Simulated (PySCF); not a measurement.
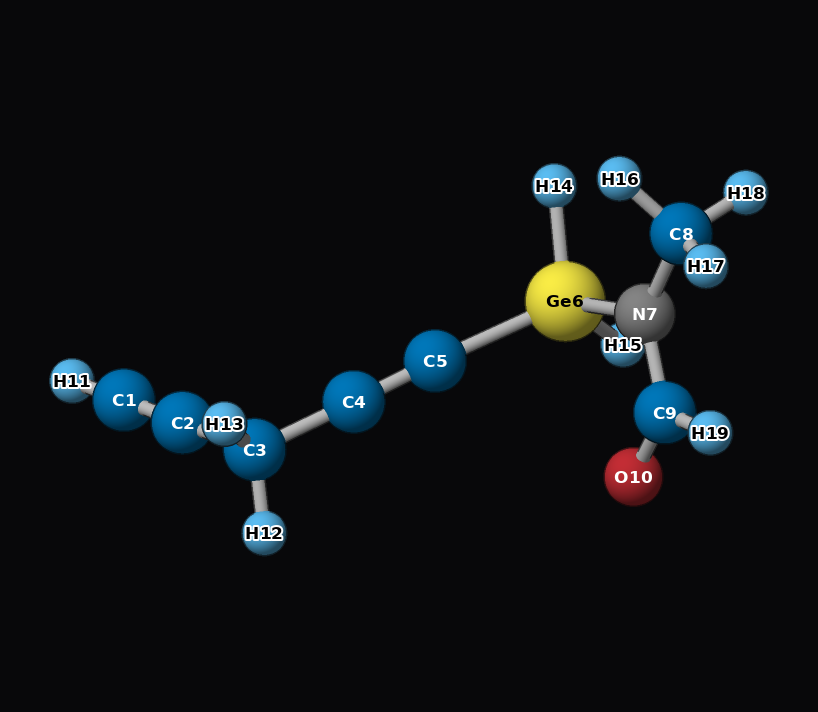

The computed structure is the end point of a GFN2-xTB optimisation. No frequency run is at hand to confirm it as a minimum. Level of theory: GIAO PBE0/pcSseg-1 NMR shielding, non-relativistic, gas phase (PySCF 2.14.0). Principal shieldings σ11 ≤ σ22 ≤ σ33, span Ω = σ33 − σ11, skew κ = 3(σiso − σ22)/Ω.

Give the shielding tensors of the C atoms.

| atom | σ11 | σ22 | σ33 | σiso | Ω | κ |
| --- | --- | --- | --- | --- | --- | --- |
| C1 | 37.5 | 40.5 | 254.3 | 110.8 | 216.7 | 0.97 |
| C2 | 6.3 | 11.8 | 296.1 | 104.7 | 289.8 | 0.96 |
| C3 | 162.3 | 173.8 | 186.8 | 174.3 | 24.5 | 0.06 |
| C4 | −20.0 | −15.0 | 270.5 | 78.5 | 290.5 | 0.97 |
| C5 | 18.0 | 23.7 | 266.2 | 102.6 | 248.2 | 0.95 |
| C8 | 134.5 | 143.2 | 188.3 | 155.3 | 53.9 | 0.68 |
| C9 | −62.9 | 27.9 | 81.0 | 15.3 | 143.9 | −0.26 |

Shieldings and span in ppm.

The geometry is semi-empirical. Around Ge such bond lengths and angles can be off by a tenth of an ångström or more and by several degrees, and values that hang on the shape move with them.

The PBE0/pcSseg-1 NMR shielding run behind this (19 atoms in its input) needed 57 s of wall time on one thread of Arm Neoverse V2, with a peak memory of 1 GiB. The host was shared, so the time is rough.
